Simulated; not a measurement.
# K on Ru(0001): the work function

The potential energy of an electron, averaged over planes parallel to the surface, for a clean slab of Ru(0001) and one with K on its upper face (PBE). Zero is each slab's Fermi level.

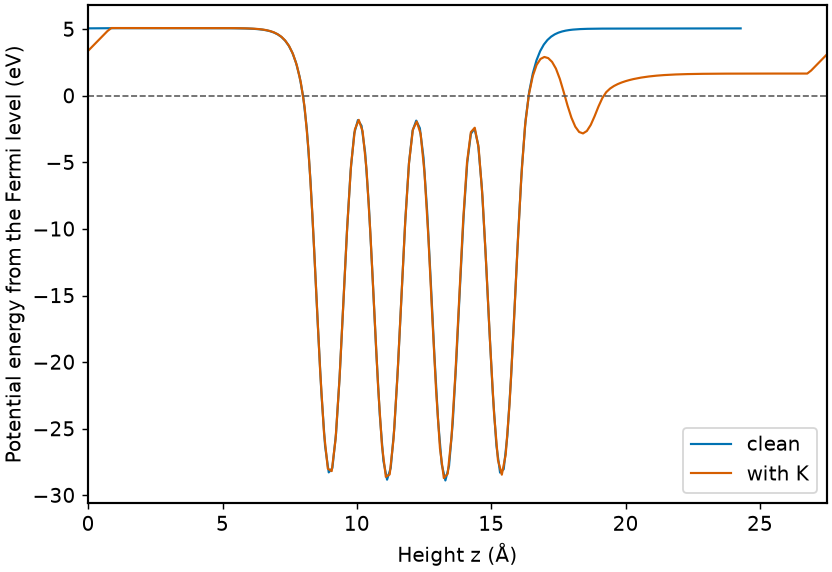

There is one K atom to 25.3 Å² of surface. K lowers the work function of the covered face from 5.05 to 1.67 eV; the bare lower face of the same slab stays at 5.08 eV. A drop means that the layer carries a dipole with its positive end outwards, of 0.47 e Å for each adsorbate. The slopes at the cell's edges are the counter-step of the dipole correction.

Values given without a source come from calculations.

Measured cost of the runs behind these results (PBE, cutoff 420 eV), all on 4 threads of Arm Neoverse V1, shared host:

| run | formula | atoms | k-mesh | wall time |
| --- | --- | --- | --- | --- |
| relaxation of atoms | Ru | 4 | 12×12×1 | 11 s |
| relaxation of atoms and DOS | KRu16 | 17 | 6×6×1 | 2.4 min |
